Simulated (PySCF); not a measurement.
## Electronic structure of C6H13NSi (SMILES C=C1CC[C@H]([SiH2]N)C1) in real space

```xyz
21

C    -2.6002    1.4375    0.6482
C    -1.6597    0.5802    0.2939
C    -1.8959   -0.7839   -0.3005
C    -0.5136   -1.4411   -0.3090
C     0.4502   -0.2672   -0.4873
Si    2.2554   -0.6749   -0.0690
N     3.0796    0.8373   -0.0186
C    -0.1765    0.8103    0.4023
H    -2.3596    2.4068    1.0518
H    -3.6481    1.2060    0.5533
H    -2.2722   -0.6736   -1.3218
H    -2.6350   -1.3539    0.2639
H    -0.3315   -1.9277    0.6516
H    -0.4079   -2.1911   -1.0925
H     0.3700    0.0695   -1.5274
H     2.7642   -1.6513   -1.0490
H     2.3824   -1.2265    1.2820
H     2.8852    1.5277   -0.7257
H     4.0617    0.8434    0.2017
H     0.1088    1.8202    0.1098
H     0.1337    0.6693    1.4417
```

Geometry: GFN2-xTB.

Computed with PBE0/pcSseg-1, SCF density, gas phase, non-relativistic (PySCF 2.14.0).

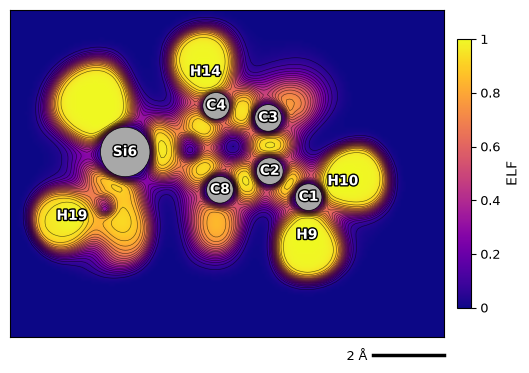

Figure 1. Electron localisation function on the plane of atoms H9, C1 and H10. Grey discs cover the atomic cores.

What does the map show?

- The section cuts through C, Si and H sites.
- C–C (1.32 Å): the ELF peaks at about 0.90 between the atoms: a short, multiple covalent bond.
- C–C (1.50 Å): the ELF peaks at about 0.95 between the atoms; a covalent bond.
- C–H (1.08 Å): the ELF climbs to about 1 towards the hydrogen, as it does in any bond to H; a covalent bond by its length.
- The ELF also peaks beside N7, away from the bonds: lone-pair regions.

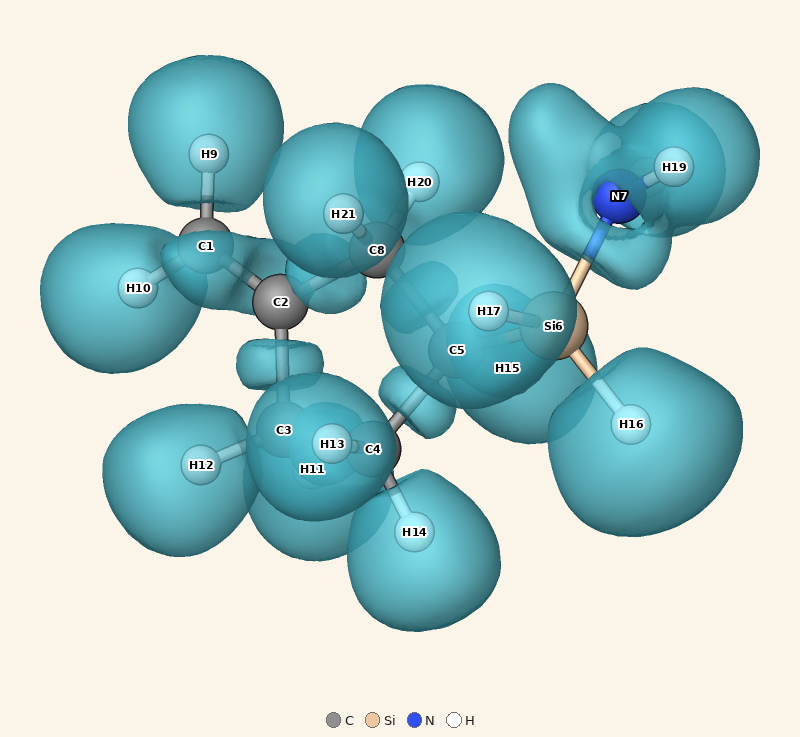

Figure 2. Isosurface of the ELF at 0.75 (cyan), seen at a tilt. Core shells and regions of very low density are left out.

Describe the localisation domains.

The surface consists of six regions between bonded C–C atoms (shared pairs), one region between bonded C–Si atoms (shared pairs), eleven regions around hydrogen nuclei and one joined region spread over several atoms (H, N), in which their bonds and any lone pairs are merged. Profiles from the grid: Si–N (1.72 Å): the ELF peaks at about 0.90 between the atoms, as expected for a shared but strongly polarised pair.

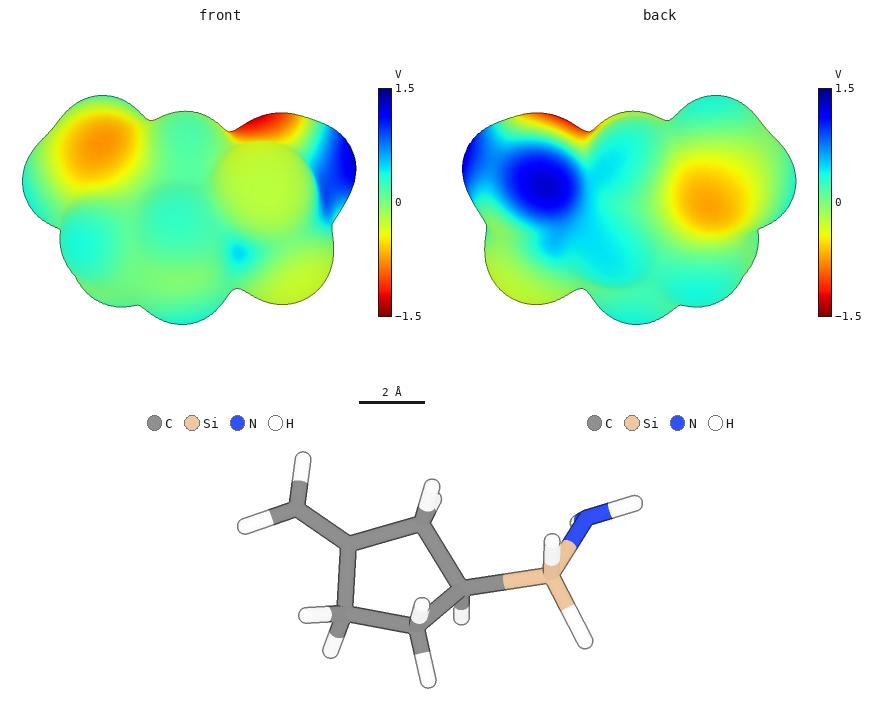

Figure 3. The electrostatic potential painted on the density surface at 0.001 e/bohr³, seen from the front and from behind; the colour scale runs from red (negative) to blue (positive). The bare structure is drawn below in the same view.

Which sites attract a positive test charge, and which a negative one?

A positive charge is drawn to the negative regions and a negative charge to the positive ones. The most negative region (about −1.2 V) lies over N7, the most positive (about +1.3 V) over H18 and H19. N7 is a likely acceptor of a hydrogen bond.

The PBE0/pcSseg-1 NMR shielding run behind this (21 atoms in its input) took 24 s on one thread of AMD EPYC 9R45, with a peak memory of 1 GiB. The host was shared with other jobs.
